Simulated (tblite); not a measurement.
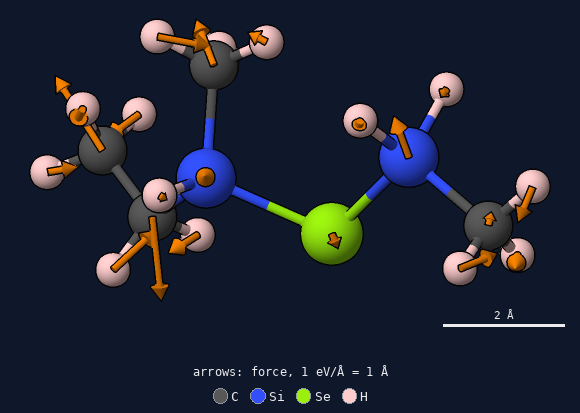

Starting geometry of C$_{4}$H$_{14}$SeSi$_{2}$ with the computed forces as orange arrows. A ball-and-stick model, seen at a tilt.

Computed with GFN2-xTB geometry optimisation, gas phase in tblite. 

What follows when this structure is relaxed?

Answer. It isn't relaxed: the largest force vector, on a C atom, is 1.51 eV/Å. The final displacements have little in common with the starting forces (cosine between the two patterns 0.19). The largest move after the best rigid fit is that of an H atom, 1.23 Å. By element the largest moves are H 1.23 Å, C 0.48 Å, Se 0.26 Å, Si 0.25 Å. Near-neighbour distances that change, for instance: C–H 1.125 → 1.091 Å, Se–Si 2.278 → 2.311 Å, C–C 1.496 → 1.522 Å, C–Si 1.882 → 1.901 Å. Bond angles that change, for instance: C–Si–C 106.5° → 112.3°, H–C–H 113.4° → 107.6°, Si–Se–Si 108.1° → 102.5°. Among other motions, groups turn about C–Si by about 35°, C–C by about 30°, C–Si by about 30°. After 161 geometry steps the energy has fallen by 10.3 kcal/mol.

Run time: the GFN2-xTB geometry optimisation behind this (21 atoms in its input) took 2.8 s of wall time on one thread of Arm Neoverse N1, with a peak memory of 0.18 GiB. The host was shared with other jobs, which can slow a run.
